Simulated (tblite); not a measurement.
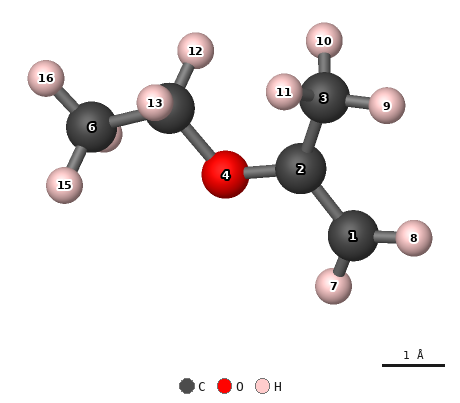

C$_{5}$H$_{10}$O (charge +1, multiplicity 2), before the relaxation. Style: ball-and-stick. Shown at a tilt.

Method: GFN2-xTB geometry optimisation, gas phase in tblite 0.8.0.

```xyz
16

C    -1.9554    1.3697   -0.6899
C    -1.0988    0.3183   -0.2927
C    -1.5836   -1.0767   -0.0630
O     0.2168    0.6943   -0.1232
C     1.1276   -0.3351    0.2981
C     2.5021    0.2890    0.4128
H    -1.5614    2.3710   -0.8397
H    -3.0125    1.1980   -0.8473
H    -2.6638   -1.1516   -0.2553
H    -1.0982   -1.7771   -0.7360
H    -1.4255   -1.3930    0.9649
H     1.1573   -1.1355   -0.4567
H     0.8250   -0.7434    1.2712
H     2.8262    0.7228   -0.5421
H     2.4941    1.1125    1.1497
H     3.2425   -0.4542    0.7377
```

Question: Where does the relaxation end?

Answer: The atom that moves furthest after the best rigid fit is O4 (0.098 Å). By element the largest moves are O 0.098 Å, H 0.071 Å, C 0.046 Å. Some distances before and after: C2–O4 1.379 → 1.313 Å, C1–C2 1.413 → 1.380 Å, O4–C5 1.438 → 1.406 Å, C2–C3 1.495 → 1.478 Å. Among the angles between lasting bonds that change: C2–O4–C5 116.4° → 123.0°, H12–C5–H13 110.2° → 106.0°, H10–C3–H11 109.5° → 106.2°. After 35 geometry steps the energy has fallen by 0.206 eV.

History of the run:

```
step  E − E(0), eV
   0        0.0000
   1       -0.1457
   2       -0.1752
   3       -0.1882
   4       -0.1944
   5       -0.1979
   6       -0.2006
   7       -0.2017
   8       -0.2023
   9       -0.2027
  10       -0.2031
  11       -0.2034
  13       -0.2038
  14       -0.2040
  15       -0.2043
  17       -0.2048
  18       -0.2050
  19       -0.2051
  21       -0.2053
  22       -0.2054
  23       -0.2054
  24       -0.2055
  26       -0.2056
  27       -0.2056
  28       -0.2057
  30       -0.2057
  31       -0.2058
  32       -0.2058
  34       -0.2058
  35       -0.2059
```

The structure at the end:

```xyz
16

C    -1.9128    1.3569   -0.6784
C    -1.0992    0.3138   -0.2842
C    -1.6034   -1.0588   -0.0707
O     0.1673    0.6118   -0.1066
C     1.1268   -0.3340    0.2937
C     2.4834    0.3215    0.4066
H    -1.4993    2.3426   -0.8215
H    -2.9653    1.2137   -0.8497
H    -2.6697   -1.1234   -0.2621
H    -1.0837   -1.7672   -0.7224
H    -1.4077   -1.3868    0.9543
H     1.1544   -1.1649   -0.4316
H     0.8286   -0.7809    1.2573
H     2.7905    0.7444   -0.5483
H     2.4627    1.1325    1.1324
H     3.2198   -0.4122    0.7195
```

The end point in the same view:

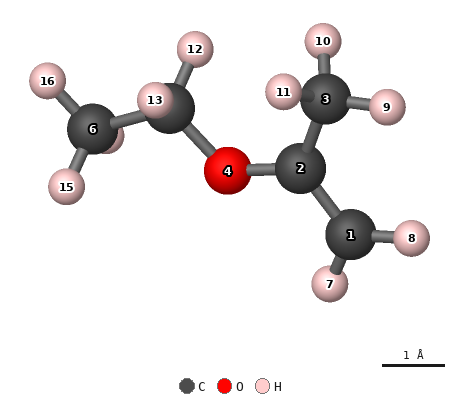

The GFN2-xTB geometry optimisation behind this (16 atoms in its input) took 0.14 s (wall time) on one thread of Arm Neoverse V2, with a peak memory of 0.18 GiB. The host was shared, so the time is rough.
